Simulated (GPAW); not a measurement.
## Run report: BCl₂ (charge +1), core level calculation

- system: BCl₂, charge +1
- method: DELTA-SCF (LDA (PW92))/real-space grid, RKS, scalar-relativistic datasets (GPAW 26.7.0)

The geometry comes from this level: GFN2-xTB.

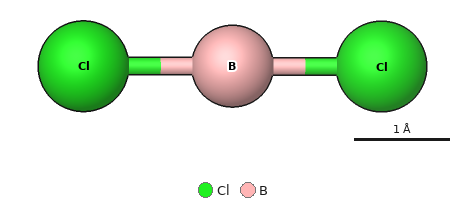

*The structure as given in the input (ball-and-stick view, seen on its broad side).*

Bond lengths as drawn: B–Cl 1.57 Å.

## Results in brief

| quantity | value |
| --- | --- |
| outcome | converged |
| hardware | 1 thread of Intel Xeon @ 2.50GHz (Skylake/Cascade Lake), 189 GiB of memory available, shared host |
| wall time | 4.7 min |
| peak memory | 1.8 GiB |

## The input (molecule_xps.py)
```python
from ase.io import read
from gpaw import GPAW, setup_paths
from gpaw.atom.configurations import parameters
from gpaw.atom.generator import Generator

molecule = read('molecule.xyz')
molecule.set_cell([13.0, 13.0, 13.0])
molecule.center()

calculator = GPAW(mode='fd',
                  h=0.18,
                  xc='LDA',
                  charge=1,
                  occupations={'name': 'fermi-dirac', 'width': 0.05},
                  maxiter=100,
                  poissonsolver={'name': 'MomentCorrectionPoissonSolver', 'poissonsolver': 'fast', 'moment_corrections': 4},
                  symmetry='off',
                  txt='molecule.txt')
molecule.calc = calculator
e0 = molecule.get_potential_energy() + calculator.get_reference_energy()

Generator('B', xcname='LDA', scalarrel=True, corehole=(1, 0, 1.0), nofiles=True, txt=None).run(name='ch1s', **parameters['B'])
setup_paths.insert(0, '.')
calculator = GPAW(mode='fd',
                  setups={1: 'ch1s'},
                  charge=1,
                  h=0.18,
                  occupations={'name': 'fermi-dirac', 'width': 0.05},
                  maxiter=100,
                  symmetry='off',
                  spinpol=True,
                  poissonsolver={'name': 'MomentCorrectionPoissonSolver', 'poissonsolver': 'fast', 'moment_corrections': 4},
                  xc='LDA',
                  txt='corehole.txt')
molecule.calc = calculator
e1 = molecule.get_potential_energy() + calculator.get_reference_energy()
be = e1 - e0
print(f'B 1s binding energy: {be:.2f} eV')
```

## File molecule.xyz
```
3

Cl    -1.238380     0.766480    -0.591300
B      0.000740     0.001360     0.000550
Cl     1.237640    -0.767840     0.590740
```

Launched with:
```bash
python molecule_xps.py > molecule_xps.log
```

## Output
```
B 1s binding energy: 203.76 eV
```
